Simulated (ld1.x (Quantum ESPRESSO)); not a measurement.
# Pseudopotential generation for Zn: TM, PBE

Task: generate the file, and judge it by its errors in other configurations, its logarithmic derivatives, its ghosts and its cutoff.

Method: ld1.x (Quantum ESPRESSO) 7.5, PBE, scalar-relativistic.

### 1 Settings

The settings as typed:

| Quantity | Value |
| --- | --- |
| element | zinc (Zn, Z = 30) |
| type | norm-conserving Troullier–Martins (Kleinman–Bylander form) |
| frozen core | [Ar] |
| valence charge | 12 |
| reference configuration | 3d10 4s2 4p0 |
| partial waves | 4p (bound, empty): rc 2.00 bohr; 3d (bound): rc 0.90 bohr; 4s (bound): rc 1.85 bohr |
| local potential | the s channel |
| core correction | not asked for |

### 2 Generating the potential

File Zn.in:

```
 &input
   title='Zn', zed=30., rel=1, dft='PBE', iswitch=3,
   config='[Ar] 3d10 4s2 4p0',
   nld=3, rlderiv=2.20, eminld=-3.0, emaxld=5.0, deld=0.02
 /
 &inputp
   pseudotype=2, tm=.true., lloc=0,
   nlcc=.false.,
   file_pseudopw='Zn.UPF', file_wfcaegen='ae.wfc', file_wfcncgen='nc.wfc', file_beta='beta', file_chi='chi'
 /
3
4P  2  1   0.00   0.00  2.00  2.00  0.0
3D  3  2  10.00   0.00  0.90  0.90  0.0
4S  1  0   2.00   0.00  1.85  1.85  0.0
 &test
   configts(1)='3d10 4s2 4p0'
 /
```

Started as:

```bash
$ ld1.x < Zn.in > Zn.out
```

Output in Zn.out (without the banner and most projector matrices):

```text
     Program LD1 v.7.5
     --------------------------- All-electron run ----------------------------

     Zn
     scalar relativistic calculation

     atomic number is 30.00
     dft =PBE   lsd =0 sic =0 latt =0  beta=0.20 tr2=1.0E-14
     Exchange-correlation= PBE
                           (   1   4   3   4   0   0   0)
     mesh =1201 r(mesh) =  99.36527 a.u. xmin = -7.00 dx = 0.01250
     1 Ry =  13.60569312 eV, c = 137.03599908

     n l     nl                  e(Ry)          e(Ha)          e(eV)
     1 0     1S 1( 2.00)      -700.1289      -350.0645     -9525.7391
     2 0     2S 1( 2.00)       -85.1358       -42.5679     -1158.3320
     2 1     2P 1( 6.00)       -73.7947       -36.8974     -1004.0284
     3 0     3S 1( 2.00)        -9.4984        -4.7492      -129.2320
     3 1     3P 1( 6.00)        -6.1299        -3.0650       -83.4022
     3 2     3D 1(10.00)        -0.7453        -0.3726       -10.1401
     4 0     4S 1( 2.00)        -0.4394        -0.2197        -5.9784
     4 1     4P 1( 0.00)        -0.0820        -0.0410        -1.1157

     final scf error:  2.0E-15 reached in  27 iterations

     Etot =   -3592.040867 Ry,   -1796.020433 Ha,  -48872.205716 eV

     Ekin =    3649.231452 Ry,    1824.615726 Ha,   49650.323265 eV
     Encl =   -8655.752198 Ry,   -4327.876099 Ha, -117767.508157 eV
     Eh   =    1557.506062 Ry,     778.753031 Ha,   21190.949512 eV
     Exc  =    -143.026182 Ry,     -71.513091 Ha,   -1945.970336 eV

     normalization and overlap integrals

     s(1S/1S) =  1.000000  <r> =   0.0503  <r2> =    0.0034  r(max) =   0.0329
     s(2S/2S) =  1.000000  <r> =   0.2262  <r2> =    0.0604  r(max) =   0.1894
     s(2P/2P) =  1.000000  <r> =   0.1983  <r2> =    0.0482  r(max) =   0.1513
     s(3S/3S) =  1.000000  <r> =   0.6810  <r2> =    0.5360  r(max) =   0.5908
     s(3P/3P) =  1.000000  <r> =   0.7133  <r2> =    0.6015  r(max) =   0.5908
     s(3D/3D) =  1.000000  <r> =   0.9115  <r2> =    1.1324  r(max) =   0.5691
     s(4S/4S) =  1.000000  <r> =   2.6547  <r2> =    8.2934  r(max) =   2.0882
     s(4P/4P) =  1.000000  <r> =   4.3426  <r2> =   23.2889  r(max) =   3.0765

     ------------------------ End of All-electron run ------------------------

     --------------------- Generating NC pseudopotential ---------------------

      Generating local pot.: lloc=0, matching radius rcloc =   1.8500

      Wfc   4P  rcut= 2.011  Using Troullier-Martins method

      Wfc   3D  rcut= 0.904  Using Troullier-Martins method

     ------------------- End of pseudopotential generation -------------------

     [... the all-electron block is printed once more ...]


     Computing logarithmic derivative in   2.20907
     Computing logarithmic derivative in   2.20907
     Computing the partial wave expansion
       no projector for channel:   0
     R is outside the sphere for l=    1 j= 0.00
     R is outside the sphere for l=    2 j= 0.00

     ---------------------- Testing the pseudopotential ----------------------

     Zn
     scalar relativistic calculation

     atomic number is 30.00   valence charge is 12.00
     dft =PBE   lsd =0 sic =0 latt =0  beta=0.20 tr2=1.0E-14
     mesh =1201 r(mesh) =  99.36527 xmin = -7.00 dx = 0.01250

     n l     nl             e AE (Ry)        e PS (Ry)    De AE-PS (Ry)
     3 2     3D   1(10.00)       -0.74529       -0.74529        0.00000
     1 0     4S   1( 2.00)       -0.43941       -0.43941        0.00000
     2 1     4P   1( 0.00)       -0.08200       -0.08200       -0.00000

     eps = 3.7E-15  iter = 29

     Etot =   -3592.040867 Ry,   -1796.020433 Ha,  -48872.205716 eV
     Etotps =  -124.476353 Ry,     -62.238177 Ha,   -1693.587064 eV

     Ekin =     197.500735 Ry,      98.750367 Ha,    2687.134389 eV
     Encl =    -197.787285 Ry,     -98.893642 Ha,   -2691.033103 eV
     Ehrt =     121.594311 Ry,      60.797155 Ha,    1654.374880 eV
     Ecxc =     -18.299015 Ry,      -9.149508 Ha,    -248.970788 eV
     Epseu=    -227.485099 Ry,    -113.742549 Ha,   -3095.092442 eV

     ---------------------- End of pseudopotential test ----------------------
```

Wall time 1.5 s (1 thread of Neoverse-V1, shared host). (Generation and the later configuration tests together.)

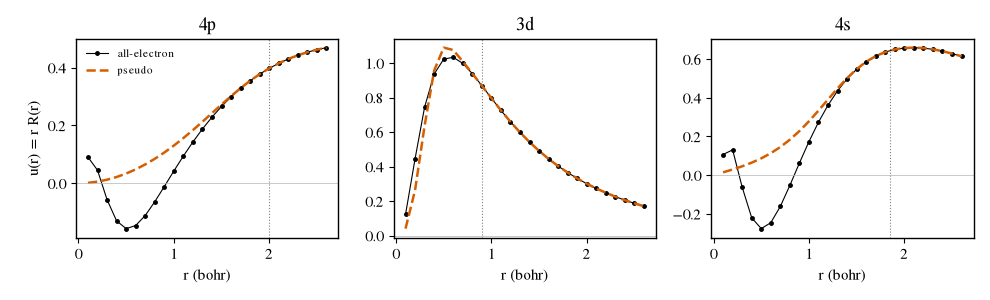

All-electron and pseudo partial waves (4p, 3d, 4s), with the matching radii dotted. The curves join 26 sampled radii, too few to resolve the innermost nodes.

### 3 Configuration tests

File Zn.test.in:

```
 &input
   title='Zn', zed=30., rel=1, dft='PBE', iswitch=2,
   config='[Ar] 3d10 4s2 4p0'
 /
 &test
   file_pseudo='Zn.UPF', nconf=8,
   configts(1)='3d10 4s2 4p0',
   configts(2)='3d10 4s1 4p0',
   configts(3)='3d10 4s0 4p0',
   configts(4)='3d9 4s0 4p0',
   configts(5)='3d10 4s0 4p1',
   configts(6)='3d8 4s0 4p0',
   configts(7)='3d9 4s2 4p1',
   configts(8)='3d10 4s1.5 4p0'
 /
```

Started as:

```bash
$ ld1.x < Zn.test.in > Zn.test.out
```

Zn.test.out, the pseudopotential blocks, each with the warnings that came before it:

```text
     ---------------------- Testing the pseudopotential ----------------------

     Zn
     scalar relativistic calculation

     atomic number is 30.00   valence charge is 12.00
     dft =PBE   lsd =0 sic =0 latt =0  beta=0.20 tr2=1.0E-14
     mesh =1201 r(mesh) =  99.36527 xmin = -7.00 dx = 0.01250

     n l     nl             e AE (Ry)        e PS (Ry)    De AE-PS (Ry)
     3 2     3D   1(10.00)       -0.74529       -0.74529        0.00000
     1 0     4S   1( 2.00)       -0.43941       -0.43941        0.00000
     2 1     4P   1( 0.00)       -0.08200       -0.08200       -0.00000

     eps = 3.8E-15  iter = 24

     Etot =   -3592.040867 Ry,   -1796.020433 Ha,  -48872.205716 eV
     Etotps =  -124.476354 Ry,     -62.238177 Ha,   -1693.587071 eV

     Ekin =     197.500735 Ry,      98.750367 Ha,    2687.134388 eV
     Encl =    -197.787285 Ry,     -98.893643 Ha,   -2691.033106 eV
     Ehrt =     121.594311 Ry,      60.797156 Ha,    1654.374884 eV
     Ecxc =     -18.299015 Ry,      -9.149508 Ha,    -248.970789 eV
     Epseu=    -227.485099 Ry,    -113.742550 Ha,   -3095.092449 eV

     ---------------------- End of pseudopotential test ----------------------

     ---------------------- Testing the pseudopotential ----------------------

     Zn
     [...]
     n l     nl             e AE (Ry)        e PS (Ry)    De AE-PS (Ry)
     3 2     3D   1(10.00)       -1.45234       -1.44561       -0.00673  !
     1 0     4S   1( 1.00)       -1.02881       -1.02843       -0.00038
     2 1     4P   1( 0.00)       -0.57164       -0.57151       -0.00013

     eps = 9.5E-15  iter = 20

     Etot =   -3591.314101 Ry,   -1795.657050 Ha,  -48862.317563 eV
     Etotps =  -123.749579 Ry,     -61.874790 Ha,   -1683.698800 eV
     dEtot_ae =       0.726766 Ry
     dEtot_ps =       0.726775 Ry,   Delta E=      -0.000009 Ry

     [...]
     ---------------------- End of pseudopotential test ----------------------

     ---------------------- Testing the pseudopotential ----------------------

     Zn
     [...]
     n l     nl             e AE (Ry)        e PS (Ry)    De AE-PS (Ry)
     3 2     3D   1(10.00)       -2.26787       -2.25071       -0.01716  !
     1 0     4S   1( 0.00)       -1.69262       -1.68865       -0.00396
     2 1     4P   1( 0.00)       -1.15083       -1.14831       -0.00252

     eps = 3.7E-16  iter =  9

     Etot =   -3589.958585 Ry,   -1794.979293 Ha,  -48843.874834 eV
     Etotps =  -122.395744 Ry,     -61.197872 Ha,   -1665.278932 eV
     dEtot_ae =       2.082281 Ry
     dEtot_ps =       2.080610 Ry,   Delta E=       0.001672 Ry

     [...]
     ---------------------- End of pseudopotential test ----------------------

     ---------------------- Testing the pseudopotential ----------------------

     Zn
     [...]
     n l     nl             e AE (Ry)        e PS (Ry)    De AE-PS (Ry)
     3 2     3D   1( 9.00)       -3.72772       -3.78618        0.05847  !
     1 0     4S   1( 0.00)       -2.61361       -2.60123       -0.01238  !
     2 1     4P   1( 0.00)       -1.95828       -1.94267       -0.01561  !

     eps = 9.4E-15  iter =  7

     Etot =   -3586.979404 Ry,   -1793.489702 Ha,  -48803.341013 eV
     Etotps =  -119.399860 Ry,     -59.699930 Ha,   -1624.517857 eV
     dEtot_ae =       5.061462 Ry
     dEtot_ps =       5.076494 Ry,   Delta E=      -0.015031 Ry

     [...]
     ---------------------- End of pseudopotential test ----------------------

     ---------------------- Testing the pseudopotential ----------------------

     Zn
     [...]
     n l     nl             e AE (Ry)        e PS (Ry)    De AE-PS (Ry)
     3 2     3D   1(10.00)       -1.58374       -1.57525       -0.00848  !
     1 0     4S   1( 0.00)       -1.11084       -1.10972       -0.00113
     2 1     4P   1( 1.00)       -0.63824       -0.63782       -0.00042

     eps = 6.3E-15  iter =  9

     Etot =   -3590.849298 Ry,   -1795.424649 Ha,  -48855.993599 eV
     Etotps =  -123.285204 Ry,     -61.642602 Ha,   -1677.380651 eV
     dEtot_ae =       1.191569 Ry
     dEtot_ps =       1.191150 Ry,   Delta E=       0.000419 Ry

     [...]
     ---------------------- End of pseudopotential test ----------------------

     Warning: n=3, l=2 expected 0 nodes, found 1
     ---------------------- Testing the pseudopotential ----------------------

     Zn
     [...]
     n l     nl             e AE (Ry)        e PS (Ry)    De AE-PS (Ry)
     3 2     3D   1( 8.00)       -5.39104       -5.56400        0.17296  !
     1 0     4S   1( 0.00)       -3.64200       -3.63258       -0.00942  !
     2 1     4P   1( 0.00)       -2.88474       -2.85458       -0.03016  !

     eps = 7.4E-15  iter =  8

     Etot =   -3582.436132 Ry,   -1791.218066 Ha,  -48741.526649 eV
     Etotps =  -114.742628 Ry,     -57.371314 Ha,   -1561.152980 eV
     dEtot_ae =       9.604734 Ry
     dEtot_ps =       9.733726 Ry,   Delta E=      -0.128992 Ry

     [...]
     ---------------------- End of pseudopotential test ----------------------

     ---------------------- Testing the pseudopotential ----------------------

     Zn
     [...]
     n l     nl             e AE (Ry)        e PS (Ry)    De AE-PS (Ry)
     3 2     3D   1( 9.00)       -1.33743       -1.41083        0.07340  !
     1 0     4S   1( 2.00)       -0.63629       -0.63401       -0.00228
     2 1     4P   1( 1.00)       -0.19071       -0.18871       -0.00199

     eps = 6.4E-15  iter = 28

     Etot =   -3591.140966 Ry,   -1795.570483 Ha,  -48859.961944 eV
     Etotps =  -123.542939 Ry,     -61.771470 Ha,   -1680.887322 eV
     dEtot_ae =       0.899901 Ry
     dEtot_ps =       0.933414 Ry,   Delta E=      -0.033514 Ry

     [...]
     ---------------------- End of pseudopotential test ----------------------

     ---------------------- Testing the pseudopotential ----------------------

     Zn
     [...]
     n l     nl             e AE (Ry)        e PS (Ry)    De AE-PS (Ry)
     3 2     3D   1(10.00)       -1.08333       -1.08038       -0.00295
     1 0     4S   1( 1.50)       -0.72323       -0.72322       -0.00001
     2 1     4P   1( 0.00)       -0.31180       -0.31183        0.00003

     eps = 4.8E-15  iter = 18

     Etot =   -3591.751244 Ry,   -1795.875622 Ha,  -48868.265197 eV
     Etotps =  -124.186695 Ry,     -62.093347 Ha,   -1689.646059 eV
     dEtot_ae =       0.289623 Ry
     dEtot_ps =       0.289659 Ry,   Delta E=      -0.000036 Ry

     [...]
     ---------------------- End of pseudopotential test ----------------------
```

Energies count from the reference configuration 3d10 4s2 4p0; the error is all-electron less pseudo. A star marks tests that logged a warning.

| valence configuration | charge | ΔE all-electron (eV) | error AE − PS (meV) |
| --- | --- | --- | --- |
| 3d10 4s1 4p0 | +1 | 9.888 | -0.1 |
| 3d10 4s0 4p0 | +2 | 28.331 | +23 |
| 3d9 4s0 4p0 | +3 | 68.865 | -205 |
| 3d10 4s0 4p1 | +1 | 16.212 | +5.7 |
| 3d8 4s0 4p0 * | +4 | 130.679 | -1755 |
| 3d9 4s2 4p1 | 0 | 12.244 | -456 |
| 3d10 4s1.5 4p0 | +0.5 | 3.941 | -0.5 |

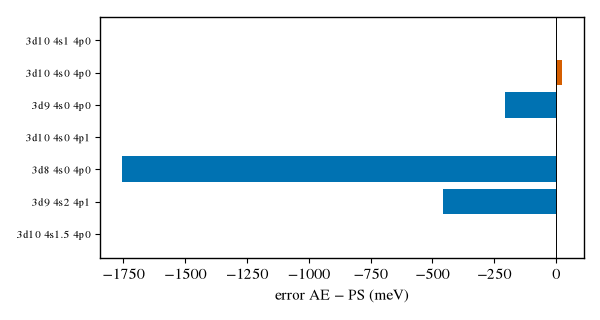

Error of the potential in each test configuration.

### 4 Does it scatter like the atom?

Taken from the files of the generation run. The phase is arctan(r·u′/u) with u = r·R, unwrapped, with energies in Ry. A pole is an energy at which the radial function vanishes at the test radius. The pseudo phase is shifted by a multiple of π to meet the all-electron one at the reference energy. Levels narrower than the energy grid can be missing from the poles. The last column is the largest difference on the grid between −1 and +1 Ry.

```tsv
channel	radius (bohr)	reference (Ry)	poles AE	poles PS	window around the reference with phases within 0.05 rad (Ry)	largest difference near zero (rad)
s	2.21	-0.44	2.23	2.11	below 4.0	0.005
p	2.21	-0.08	3.55	3.51	the whole range	0.005
d	2.21	-0.75	-0.60	-0.59	below 0.7	0.056
```

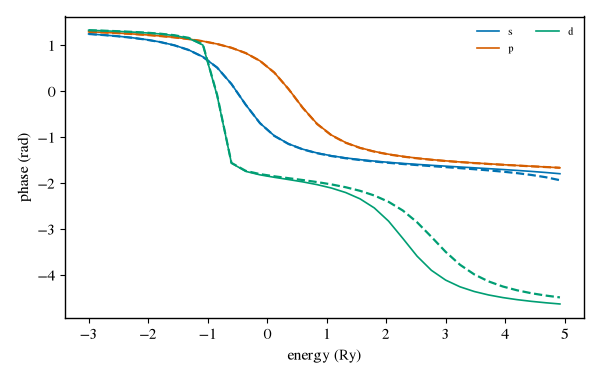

Phases by channel: all-electron solid, pseudo dashed.

### 5 Plane-wave convergence, by spherical Bessel functions

This step uses the generator's waves and projectors in a separate script. Basis: spherical Bessel functions vanishing at 20 bohr, q² up to the cutoff; potential fixed at the reference.

All-electron valence levels (Ry): 4p -0.0820, 3d -0.7453, 4s -0.4394. The lowest levels of each channel (Ry) by cutoff; the last column sums, over occupied levels, occupation times the distance from the level at 400 Ry. A positive value at high cutoff is not a bound level.

```csv
cutoff (Ry),p #1,d #1,s #1,f #1,Σ f·Δε (mRy)
8,-0.0808,0.0658,-0.4274,0.1145,8133.5
18,-0.0819,0.0658,-0.4367,0.1145,8114.8
35,-0.0820,0.0658,-0.4393,0.1145,8109.5
55,-0.0820,0.0657,-0.4394,0.1145,8108.6
90,-0.0820,0.0652,-0.4394,0.1145,8103.7
140,-0.0820,-0.3940,-0.4394,0.1145,3511.7
230,-0.0820,-0.7400,-0.4394,0.1145,51.4
260,-0.0820,-0.7444,-0.4394,0.1145,7.1
400,-0.0820,-0.7451,-0.4394,0.1145,0.0
```

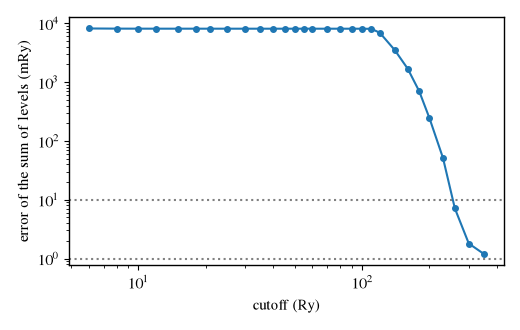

Occupation-weighted error of the valence levels against the cutoff; the dotted lines mark 10 and 1 mRy.

The sum stays within 10 mRy from 260 Ry and within 1 mRy only somewhere over 300 Ry. The sum leaves out empty levels, which can need more. Ghost test: no level below the all-electron spectrum of its channel (p, d, s, f tested).

### 6 Summary of results

| quantity | value |
| --- | --- |
| cutoffs for 10 and 1 mRy, occupied levels | 260 Ry and over 300 Ry |
| bound ghosts | none found |
| largest test error (AE − PS) | -1755 meV, for 3d8 4s0 4p0 (this test logged a warning) |
| largest phase difference near zero energy, channels read | 0.056 rad |

What this shows: By total energies transferability is poor: the largest error is 1755 meV on 130.7 eV, for 3d8 4s0 4p0. That test lies far up in energy; among those under 40 eV, nearer to bonding, the largest error is 456 meV. The potential is very hard: the looser tolerance needs 260 Ry. The tighter tolerance needs over 300 Ry, and converged work needs a cutoff nearer that. The slowest occupied level is 3d: taken alone it needs 260 Ry to come within 1 mRy, against 30 Ry for 4s. It is free of bound ghosts as far as tested. Of the channels read, d scatters worst near zero energy, by up to 0.06 rad. These are tests on the free atom; a crystal test is still owed.
